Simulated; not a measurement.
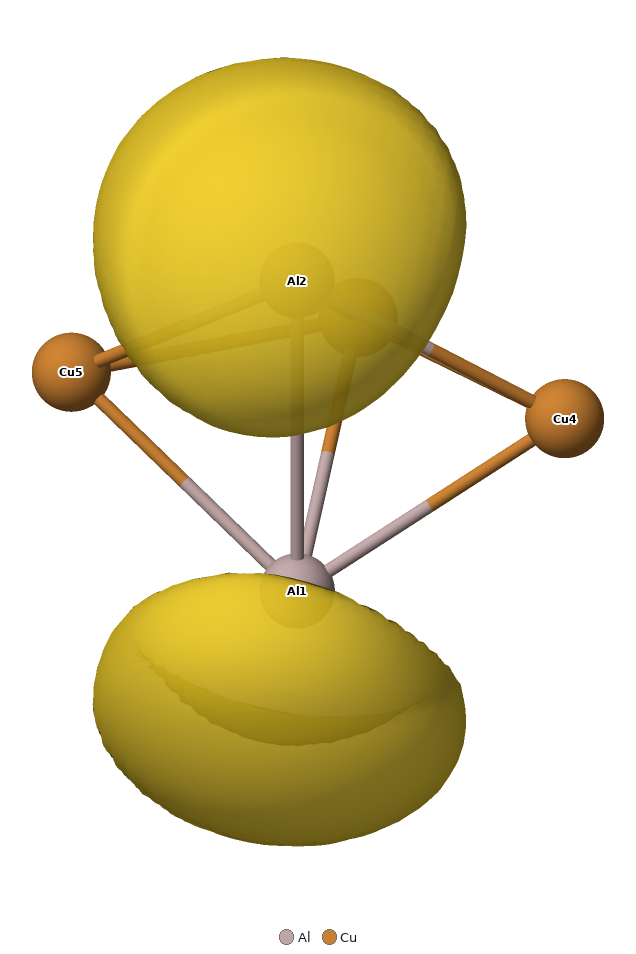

*Al2Cu3 (charge +1). Isosurface of the electron localisation function at 0.8 (yellow), seen at a tilt. Only the valence region is drawn (cores and ρ < 0.01 e/Å³ removed).*

Geometry: r2SCAN-D4/def2-SVP.

Level of theory: RKS PBE0-D4/def2-TZVP.

The calculation's input:

```
crystal:
  periodic: [false, false, false]
  atoms:
    - {symbol: Al, position_ang: [0.137341, -1.402245, -0.434514]}
    - {symbol: Al, position_ang: [-0.377712, 0.354794, 1.380368]}
    - {symbol: Cu, position_ang: [0.237085, 1.033111, -0.932895]}
    - {symbol: Cu, position_ang: [1.832295, 0.033328, 0.487725]}
    - {symbol: Cu, position_ang: [-1.828998, -0.018988, -0.500675]}
basis:
  gaussian: {orbitals: def2-TZVP, initial_orbitals: start.molden}
total_charge: 1
hamiltonian: {xc: pbe0, dispersion: d4}
scf: {omitted_lower_state_checks: [starts]}
output: {orbitals: {seedname: orbitals}}
```

Run with:

```sh
dft run in.yaml --threads 4 --pin off --events-out ev --progress --plain --max-ram 4787MiB
```

**Where are the electrons localised?**

At this value the surface marks out two lobes on Al, pointing away from the bonds (lone pairs).

Values along some short contacts:
Cu–Cu (2.36 Å): the ELF is about 0.20 at the midpoint. Al–Cu (2.41 Å): the ELF is about 0.45 at the midpoint.

Run time: the PBE0-D4/def2-TZVP single point behind this (5 atoms in its input) took 9 s of wall time on 4 threads of Arm Neoverse V1. The host was shared, and the program was a development build.
